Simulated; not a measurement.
# TiC (model cell, started as layered BN type): from the cell to its phonons

The cell of TiC (model cell, started as layered BN type) is at rest. What are its phonons? After the zone centre comes a 3×3×4 q mesh on a 15×15×12 k mesh.

Program: an electronic-structure code. Level of theory: DFT PBE, scalar-relativistic, plane waves, PAW. Results are calculated unless marked as measured.

The structure was built from a prototype and need not be the compound's stable phase.

## (1) The starting structure

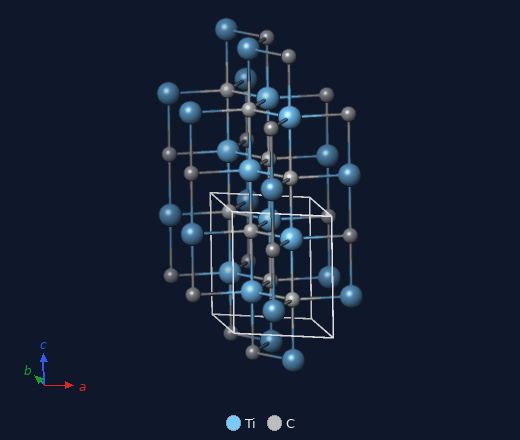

The starting structure, seen slightly off an axis (titanium blue, carbon light grey). 1×2×2 cells are drawn. Some periodic images of atoms are drawn too.

## (2) Modes at Γ

The cell comes from relaxations at this level that are not shown. The zone centre comes first: it holds the modes that light can see, as far as symmetry allows. No field response is asked, since the mesh shows no gap.

Input file input.yaml:

```yaml
crystal:
  lattice:
    - [3.6148821752, -3.111e-06, 0.0]
    - [-1.8074383934, 3.1305813509, 0.0]
    - [0.0, 0.0, 4.2869033657]
  atoms:
    - { symbol: Ti, position: [0.3333333333, 0.6666666667, 0.25] }
    - { symbol: Ti, position: [0.6666666667, 0.3333333333, 0.75] }
    - { symbol: C, position: [0.6666666667, 0.3333333333, 0.25] }
    - { symbol: C, position: [0.3333333333, 0.6666666667, 0.75] }
kpoints:
  mp_grid: { grid: [15, 15, 12] }
hamiltonian:
  xc: pbe
scf:
  occupations: { method: methfessel_paxton, width: 0.2 }
output:
  eigenvalues: true
phonons:
  method: dfpt
```

On the command line:

```sh
$ dft run input.yaml --threads 4 --pin off --max-ram 7168MiB --backend cpu --events-out ev --progress --plain --runs-dir out
```

Numbers of over 12 decimals in the logs are rounded to 6 here.

The log of the run:

```text
Engine: dft, x86_64-unknown-linux-gnu
Pseudopotentials: kind: paw
Pseudopotential: Ti, paw, valence charge 12, recommended cutoff 420 eV (normal), Ti.paw
Pseudopotential: C, paw, valence charge 4, recommended cutoff 420 eV (normal), C.paw
Functional definition: PBE
  parameter kappa = 0.804
  parameter beta = 0.066725
  exchange = pbe_x(kappa = kappa, mu = beta*pi^2/3)
  correlation = pbe_c(beta = beta)
Crystal: 4 atoms, lattice volume = 48.514 Å³
Basis set: ecut = 420 eV, 939 PW (Γ), exchange–correlation on 50×50×60 points (8 copies of the dense FFT grid, shifted against one another)
Bands: 20, of which v1, the nominal top of the filled ones, is band 16 counted from 1 (15 counted from 0)
Symmetry: 24 space group operations
k-points: 728 of 2700 (irreducible under 2 space group operations, time reversal used)
Non-local potential: Ti, projectors of the file, l = 0: 3, l = 1: 2, l = 2: 3, l = 3: 1
Non-local potential: C, projectors of the file, l = 0: 2, l = 1: 2, l = 2: 1
PAW form: soft (Blöchl's): semilocal exchange-correlation on the pseudo side does not see the compensation charge
PAW one-centre angular grid: Ti, 590 points (default); XC on 64 Gauss nodes
PAW one-centre angular grid: C, 110 points (default); XC on 64 Gauss nodes
Initial density: superposition of atomic densities (neutral atoms: chi_scale 0, normalization atom), corrected by the library's trained network
Initial wavefunctions: pseudopotential atomic-orbital guess
Functional: x = pbe(κ = 0.804, μ = 0.219515), c = pbe(β = 0.066725)
SCF iter   1: F=—  HF=-5503.567397 eV  |F-HF|=—  |Δ(HF+E_count)|=         —  Δρ=7.02e-3  dr2=1.40e-2  ethr=1.77e-3  ⟨swp⟩=4.1  Hψ=60305  notcnv=0
preconditioner: auto → Kerker (q_TF=auto, 2.545 Å⁻¹)  [metal: Δε(μ)=0.059 eV  Ē_g=6.289 eV  σ=0.200 eV  W_gap=0.25  n_scr=20 (ndim 8)  ℏωp=21.3 eV  f_vac=0.000  D(μ)=0.38/eV (n_scr^D=0)]
SCF iter   2: F=—  HF=-5503.563166 eV  |F-HF|=—  |Δ(HF+E_count)|=   4.23e-3  S|Δr|=    0.00e0  Δρ=3.48e-3  dr2=3.35e-3  ethr=4.39e-5  ⟨swp⟩=1.2  Hψ=20680  notcnv=0
SCF iter   3: F=—  HF=-5503.561966 eV  |F-HF|=—  |Δ(HF+E_count)|=   1.20e-3  S|Δr|=    0.00e0  Δρ=6.59e-4  dr2=2.18e-4  ethr=1.05e-5  ⟨swp⟩=2.8  Hψ=26449  notcnv=0
SCF iter   4: F=—  HF=-5503.561909 eV  |F-HF|=—  |Δ(HF+E_count)|=   5.79e-5  S|Δr|=    0.00e0  Δρ=1.76e-4  dr2=1.72e-5  ethr=6.81e-7  ⟨swp⟩=2.2  Hψ=19669  notcnv=0
SCF iter   5: F=—  HF=-5503.561904 eV  |F-HF|=—  |Δ(HF+E_count)|=   4.58e-6  S|Δr|=    0.00e0  Δρ=5.31e-5  dr2=2.07e-6  ethr=5.38e-8  ⟨swp⟩=2.3  Hψ=19162  notcnv=0
SCF iter   6: F=—  HF=-5503.561903 eV  |F-HF|=—  |Δ(HF+E_count)|=   6.15e-7  S|Δr|=    0.00e0  Δρ=1.47e-5  dr2=1.02e-7  ethr=6.47e-9  ⟨swp⟩=2.1  Hψ=18408  notcnv=0
SCF iter   7: F=—  HF=-5503.561903 eV  |F-HF|=—  |Δ(HF+E_count)|=   6.25e-8  S|Δr|=    0.00e0  Δρ=3.27e-6  dr2=4.96e-9  ethr=3.19e-10  ⟨swp⟩=2.0  Hψ=20303  notcnv=0
SCF iter   8: F=—  HF=-5503.561903 eV  |F-HF|=—  |Δ(HF+E_count)|=   2.49e-9  S|Δr|=    0.00e0  Δρ=4.73e-7  dr2=8.16e-11  ethr=1.55e-11  ⟨swp⟩=2.1  Hψ=20508  notcnv=0
SCF iter   9: F=-5503.561903 eV  HF=-5503.561903 eV  |F-HF|=0.00e0  |Δ(HF+E_count)|=  9.19e-11  S|Δr|=    0.00e0  Δρ=8.16e-8  dr2=2.60e-12  ethr=1.00e-12  ⟨swp⟩=5.3  Hψ=58999  notcnv=0
SCF 1 converged in 9 iterations: F = -5503.561903 eV  dr2 = 2.60e-12
  greatest PAW one-centre occupation: 0.999 electrons in one spin orbital (limit 2), on the Ti atom at site 1 (counted from 0), in its partial waves of l = 0
DFPT response loops at Γ: preconditioner auto → Kerker (q_TF=auto, 2.545 Å⁻¹) (partly filled bands, converged f_vac=0.000); β = 1.00, the filter's whole step (`scf.mixing.beta` (0.50) is not read by the response loops under this deck's `scf.mixing.preconditioner`; to damp them name `kerker` or `kerker_dos`, under which they read `scf.mixing.beta`, and type it under 1.00, their step now; both keys bind the ground state too); Broyden in place of MSR1
SCF converged after 9 iterations
Stability not checked: this state was not tested for a lower state beside it, because cold or Methfessel-Paxton smearing, or corrected tetrahedra, fill the levels in a way that the test cannot read (fill_not_monotonic; see scf.lower_state_search)
Free energy (F): -5503.561903 eV
Harris-Foulkes:  -5503.561903 eV  (|F-HF|=0.00e0)
Internal energy: -5503.563283 eV  (E = F + TS)
E sigma→0 (E₀):  -5503.562248 eV
Entropy (-TS):   0.001380 eV (0.345 meV/atom)
Fermi energy:    11.558017 eV
--- Per-component energies (eV) ---
  E_band       = -314.992850
  E_kinetic    = 722.584418
  E_local      = -1971.605009  (includes V_loc(G=0)·N_el)
  E_nonlocal   = 65.012543
  E_hartree    = 792.862484
  E_xc         = -293.185183
  E_vxc        = -365.848961  (∫ρ·V_xc dr)
  E_paw        = -2290.749115  (= ΣΔE_a)
  E_vpaw       = -350.861095  (= ΣTr[D̂ρ^β])
  E_aug_tail   = 0.000307  (compensation charges beyond the density's cutoff)
  E_ewald      = -2528.483729
  E_smearing   = 0.001380  (= −TS)
  E_closure    = 0.000000  (closes the sum)
  Σ components = -5503.561903   (vs F -5503.561903, Δ=0.00e0)
--- Band table (eV; the first three rows and the last of 728) ---
  k-point 0: bands = [... 12 lower, 9.0723, 9.0723, 9.1168, 12.3068, 12.3068, 13.3586, 13.6028, 14.5213]
  k-point 1: bands = [... 12 lower, 9.0156, 9.0309, 9.0309, 12.4030, 12.4030, 12.5590, 14.2706, 14.5474]
  k-point 2: bands = [... 12 lower, 8.8681, 8.9267, 8.9267, 11.6040, 12.6665, 12.6665, 14.6070, 14.6070]
  k-point 727: bands = [... 12 lower, 9.6052, 9.8504, 10.2892, 10.7533, 11.7346, 12.8085, 14.3560, 14.5670]
--- Phonons (Γ-DFPT): 4 representative perturbations + reference, on 728 of 2700 k-points (Σ response iterations 12) ---
  k mesh reduced under 2 symmetry operations, with k and −k counted as one. Each operation leaves every solved perturbation unchanged. A smaller set is not used because it would not reduce the number of displacements times k-points to solve
  ASR residual: 8.890e-5 → 0.000e0 eV/Å²; symmetrization residual: 1.460e-4 eV/Å²
  ASR residual per site (eV/Å²): 7.44e-6 7.44e-6 8.89e-5 8.89e-5
  Γ frequencies (cm⁻¹): 0.00 0.00 0.00 291.70 309.92 309.92 377.73 561.10 561.10 579.83 589.60 589.60
  non-analytic LO–TO correction: not included (Born effective charges unavailable; polar crystals: no LO–TO splitting at Γ)
```

Run time: 44 s. Hardware: 4 threads of Intel Xeon 6975P-C (Granite Rapids), shared host; peak memory 2.6 GiB.

Numbers from this step:

```
volume per atom                                         : 12.13 Å³
gap on the k-mesh                                       : 0 eV
sum-rule residual before enforcement                    : 8.89e-5 eV/Å²
point group                                             : 6/mmm
highest optical mode at the zone centre (no LO-TO term) : 589.6 cm⁻¹
lowest optical zone-centre mode                         : 291.7 cm⁻¹
```

Patterns of degenerate modes are one choice out of their space. The modes at Γ (shares of kinetic energy by element, %):

```csv
mode,frequency (cm⁻¹),symmetry,Ti %,C %
1,0.0,acoustic,80,20
2,0.0,acoustic,80,20
3,0.0,acoustic,80,20
4,291.7,A2u,20,80
5,309.9,E2g,96,4
6,309.9,E2g,96,4
7,377.7,B1g,100,0
8,561.1,E2g,4,96
9,561.1,E2g,4,96
10,579.8,B1g,0,100
11,589.6,E1u,20,80
12,589.6,E1u,20,80
```

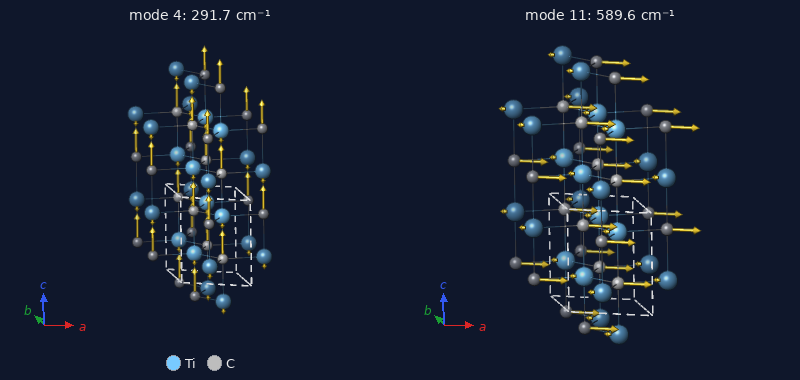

Displacement patterns of modes 4 and 11 at Γ; arrows are exaggerated. 1×2×2 cells are drawn. Some periodic images of atoms are drawn too.

Before it was imposed, the acoustic sum rule was missed by 8.9e-5 eV/Å². Small misses are needed for a sound result but don't prove that mesh and cutoff are converged. The lowest optical mode is real, 292 cm⁻¹.

## (3) Response at finite wavevector

Stability and thermal properties need the whole zone. Linear response on a 3×3×4 q mesh gives force constants as far as a supercell of that size would.

Edit input.yaml of step 2 so:

```diff
@@ -20 +20,9 @@
   method: dfpt
+  qmesh: [3, 3, 4]
+  temperatures: { t_max: 1000, t_step: 50 }
+  qpath:
+    path:
+      - [[0.0, 0.0, 0.0], [0.5, 0.0, 0.0], [0.33333333, 0.33333333, 0.0], [0.0, 0.0, 0.0], [0.0, 0.0, 0.5], [0.5, 0.0, 0.5], [0.33333333, 0.33333333, 0.5], [0.0, 0.0, 0.5]]
+      - [[0.5, 0.0, 0.5], [0.5, 0.0, 0.0]]
+      - [[0.33333333, 0.33333333, 0.5], [0.33333333, 0.33333333, 0.0]]
+    npoints: 10
```

The log of the run:

```text
Warning: phonons: the dynamical matrix that this run interpolates holds no multipole term above the dipole-dipole one, and a site of this crystal is no centre of inversion, so its interpolated transverse optical and acoustic branches and sound speeds can stay off near Gamma, and the density of states and the thermodynamics with them. What a run solves at a wave vector of phonons.qpoints, Gamma apart, where the deck admits one, is free of this, and under fd what a larger phonons.supercell samples
[...]
Crystal: 4 atoms, lattice volume = 48.514 Å³
Basis set: ecut = 420 eV, 939 PW (Γ), exchange–correlation on 50×50×60 points (8 copies of the dense FFT grid, shifted against one another)
Bands: 20, of which v1, the nominal top of the filled ones, is band 16 counted from 1 (15 counted from 0)
Symmetry: 24 space group operations
k-points: 189 of 2700
[...]
SCF iter   1: F=—  HF=-5503.567391 eV  |F-HF|=—  |Δ(HF+E_count)|=         —  Δρ=7.02e-3  dr2=1.40e-2  ethr=1.77e-3  ⟨swp⟩=4.1  Hψ=15580  notcnv=0
[...]
SCF iter   9: F=-5503.561903 eV  HF=-5503.561903 eV  |F-HF|=9.09e-13  |Δ(HF+E_count)|=  8.91e-11  S|Δr|=    0.00e0  Δρ=8.41e-8  dr2=2.81e-12  ethr=1.00e-12  ⟨swp⟩=5.3  Hψ=15313  notcnv=0
SCF 1 converged in 9 iterations: F = -5503.561903 eV  dr2 = 2.81e-12
[...]
iter 1 solved again at ethr=2.77e-8 eV; its pass at ethr=3.10e-3 eV (dr2=8.86e-6 eV) is discarded
SCF iter   1: F=—  HF=-5503.561902 eV  |F-HF|=—  |Δ(HF+E_count)|=         —  Δρ=2.21e-7  dr2=1.03e-11  ethr=2.77e-8  ⟨swp⟩=3.6  Hψ=25757  notcnv=0
eigensolver tolerance schedule: the retry pair's looser diagonalisation over-reported the residual by 862647.44 of it (diagonalisation noise at an unbounded share of the residual, at the tolerance the schedule requests for it); recorded, not acted on — ethr = c·dr2/N_el stays at c = 1.0e-1
[...]
SCF iter   2: F=—  HF=-5503.561903 eV  |F-HF|=—  |Δ(HF+E_count)|=   1.54e-6  S|Δr|=    0.00e0  Δρ=1.11e-7  dr2=2.96e-12  ethr=1.00e-12  ⟨swp⟩=2.0  Hψ=14090  notcnv=0
SCF iter   3: F=-5503.561903 eV  HF=-5503.561903 eV  |F-HF|=0.00e0  |Δ(HF+E_count)|=  1.82e-12  S|Δr|=    0.00e0  Δρ=7.14e-8  dr2=1.31e-12  ethr=1.00e-12  ⟨swp⟩=1.0  Hψ=8316  notcnv=0
SCF 2 converged in 3 iterations: F = -5503.561903 eV  dr2 = 1.31e-12
phonons: the bands overlap, so this run is a metal and interpolates without the dipole-dipole term. If the crystal is really an insulator or semiconductor, its LO-TO splitting is missing
NSCF: frozen V_eff on 189 k-points
[...]
DFPT response loops at q = (0, 0, 0) (fractional): preconditioner auto → Kerker (q_TF=auto, 2.545 Å⁻¹) (partly filled bands, converged f_vac=0.000); β = 1.00, the filter's whole step (`scf.mixing.beta` (0.50) is not read by the response loops under this deck's `scf.mixing.preconditioner`; to damp them name `kerker` or `kerker_dos`, under which they read `scf.mixing.beta`, and type it under 1.00, their step now; both keys bind the ground state too); Broyden in place of MSR1
[...]
phonons.qmesh, q = [0.0000, 0.3333, 0.2500]: its response loops start from zero, take more passes and end by a threshold: the memory limit or budget leaves too little room for the subspace of the ground state's own states beside the solves, or none could be made (phonons.method)
[...]
SCF converged after 9 iterations
[...]
Free energy (F): -5503.561903 eV
[...]
Internal energy: -5503.563283 eV  (E = F + TS)
E sigma→0 (E₀):  -5503.562248 eV
Entropy (-TS):   0.001380 eV (0.345 meV/atom)
Fermi energy:    11.558017 eV
[...]
--- Band table (eV; the first three rows and the last of 189) ---
  k-point 0: bands = [... 12 lower, 9.0723, 9.0723, 9.1168, 12.3068, 12.3068, 13.3586, 13.6028, 14.5213]
  k-point 1: bands = [... 12 lower, 9.0156, 9.0309, 9.0309, 12.4030, 12.4030, 12.5590, 14.2706, 14.5474]
  k-point 2: bands = [... 12 lower, 8.8681, 8.9267, 8.9267, 11.6040, 12.6665, 12.6665, 14.6070, 14.6070]
  k-point 188: bands = [... 12 lower, 9.0061, 9.0061, 9.8769, 9.8769, 12.4794, 12.4794, 14.8493, 14.8493]
--- Phonons (Γ-DFPT): 4 representative perturbations + reference (Σ response iterations 12) ---
  ASR residual: 9.468e-5 → 0.000e0 eV/Å²; symmetrization residual: 1.865e-6 eV/Å²
  ASR residual per site (eV/Å²): 1.00e-5 1.00e-5 9.47e-5 9.47e-5
[...]
--- Phonons (arbitrary-q DFPT): 9 irreducible q on the 3×3×4 mesh ---
  q = [0.0000, 0.0000, 0.0000] (star 1, of the zone-centre solve; hermiticity 2.43e-7, symmetrization 8.84e-9): -0.00 -0.00 0.00 291.70 309.92 309.92 377.73 561.10 561.10 579.83 589.60 589.60
  q = [0.0000, 0.0000, 0.2500] (star 2, 4 solved perturbations in 3360 linear systems a pass and spin channel, the states on 1356 of 2700 k-point pairs; hermiticity 2.57e-7, symmetrization 2.51e-8): 112.54 112.54 198.23 284.98 284.98 372.31 547.90 565.71 565.71 575.87 575.87 605.56
[...]
sum rule: each row above includes the acoustic sum rule's correction from the zone centre's row sums; it moved no ω² by more than (1.46 cm⁻¹)²
  mesh force constants: q→R imaginary residual 1.21e-16; ASR residual 9.468e-5 → 0.000e0 eV/Å²; symmetrization residual 1.954e-14 eV/Å²
  interpolated dispersion: 93 rows × 12 modes
  density of states and harmonic sums: on the 21×21×16 q-mesh, interpolated from the force constants of a 3×3×4 supercell (no non-analytic term)
  largest difference from the sums on the solved wave vectors: F 1.65e-2 eV, S 2.37e-5 and C_V 7.14e-6 eV/K
  zero-point energy: 0.320201 eV/cell   skipped modes (ω ≤ 0): 3   left out of the sums: 3.54e-5 of the cell's modes: C_V's classical limit lies that fraction below 3 k_B per atom; for a crystal, a wire or a layer, F and S can be off by more, and a phonons.interpolated_qmesh denser along its periods is the remedy for the sampling
```

Elapsed: 16 min, on 4 threads; peak memory 5.1 GiB.

Numbers from this step:

```
sum-rule residual before enforcement                    : 9.47e-5 eV/Å²
lowest frequency on the path                            : 0 cm⁻¹
highest frequency on the path or at a solved wavevector : 696.3 cm⁻¹
mean frequency                                          : 430.4 cm⁻¹
Debye temperature (second moment)                       : 858 K
logarithmic mean frequency                              : 389.7 cm⁻¹
lowest mode on the q mesh (acoustic modes at Γ apart)   : 84.95 cm⁻¹
zero-point energy per atom                              : 80.05 meV
heat capacity at 300 K                                  : 17.45 J/(mol atoms K)
vibrational entropy at 300 K                            : 13.71 J/(mol atoms K)
```

Frequencies (cm⁻¹) solved at each irreducible wavevector; negative means imaginary. Frequencies by wavevector, by row:

| q in reciprocal lattice units | star | mode 1 | mode 2 | mode 3 | mode 4 | mode 10 | mode 11 | mode 12 |
| --- | --- | --- | --- | --- | --- | --- | --- | --- |
| 0 0 0 | 1 | 0 | 0 | 0 | 291.7 | 579.8 | 589.6 | 589.6 |
| 0 0 0.25 | 2 | 112.5 | 112.5 | 198.2 | 285 | 575.9 | 575.9 | 605.6 |
| 0 0 -0.5 | 1 | 212.2 | 212.2 | 212.2 | 212.2 | 568.3 | 633.4 | 633.4 |
| 0 0.3333 0 | 6 | 85 | 191.5 | 256.3 | 328.2 | 566.8 | 612.2 | 654 |
| 0 0.3333 0.25 | 12 | 148.2 | 203.5 | 295.6 | 306.7 | 563.1 | 650 | 670.8 |
| 0 0.3333 -0.5 | 6 | 238.8 | 238.8 | 240.3 | 240.3 | 553.8 | 685.2 | 685.2 |
| 0.3333 0.3333 0 | 2 | 205.5 | 290.5 | 290.5 | 325.6 | 595.5 | 631.3 | 631.3 |
| 0.3333 0.3333 0.25 | 4 | 230.9 | 261.7 | 261.7 | 339.7 | 586.6 | 663.8 | 663.8 |
| 0.3333 0.3333 -0.5 | 2 | 244.4 | 244.4 | 290.5 | 290.5 | 563 | 690.1 | 690.1 |

Interpolated from a 3×3×4 q mesh. The phonon branches at the labelled points (cm⁻¹):

```
    point  branch 1  branch 2  branch 3  branch 4  branch 9  branch 10  branch 11  branch 12
        Γ         0         0         0       292       561        580        590        590
        M       110       240       323       327       539        562        626        665
        K       206       290       290       326       537        596        631        631
        Γ         0         0         0       292       561        580        590        590
        A       212       212       212       212       568        568        633        633
        L       254       254       254       254       546        546        696        696
        H       244       244       290       290       563        563        690        690
        A       212       212       212       212       568        568        633        633
jump to L       254       254       254       254       546        546        696        696
        M       110       240       323       327       539        562        626        665
jump to H       244       244       290       290       563        563        690        690
        K       206       290       290       326       537        596        631        631
```

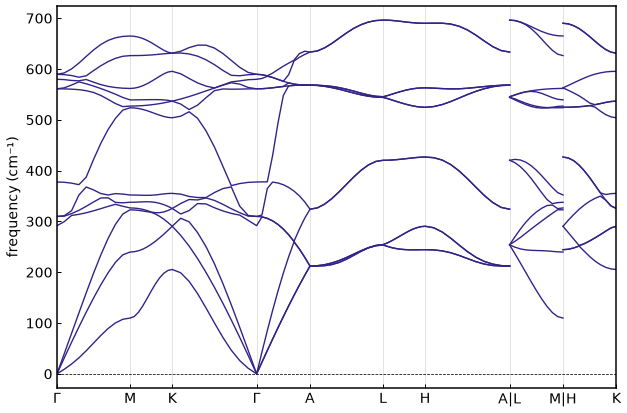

Phonon branches along the path.

The phonon density of states has structure finer than the step of the table below, so its rows give means over 50 cm⁻¹, whole bins alone (the curve runs from 5 to 695 cm⁻¹). Peaks (cm⁻¹: height): 245.0: 0.0328, 565.0: 0.103, 685.0: 0.0291.

Tetrahedra on a 21×21×16 mesh, mean over bins of 10 cm-1. Interpolated from a 3×3×4 q mesh. The phonon density of states by wavenumber; means over each step:

| wavenumber (cm⁻¹) | phonon density of states (1/cm⁻¹/cell) |
| --- | --- |
| 50 | 0.00139 |
| 100 | 0.00469 |
| 150 | 0.00911 |
| 200 | 0.0152 |
| 250 | 0.0247 |
| 300 | 0.0259 |
| 350 | 0.0209 |
| 400 | 0.0183 |
| 450 | 0.00197 |
| 500 | 0.00959 |
| 550 | 0.0639 |
| 600 | 0.0106 |
| 650 | 0.0229 |

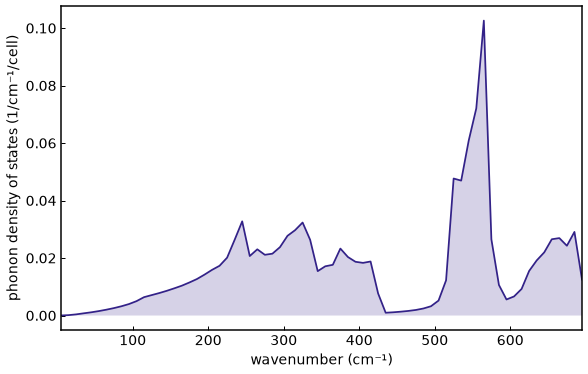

Phonon density of states against wavenumber.

(Continued in part 2 of 2.)

[Logs are printed without paths, hosts, clocks, repeated set-up lines and the standing remarks that a program may print on its own settings, such as how far it seeks lower states.]

[Hosts, paths, dates, database ids (printed as entryN), source tags and the programs' standing remarks are cut or masked in the printed files.]
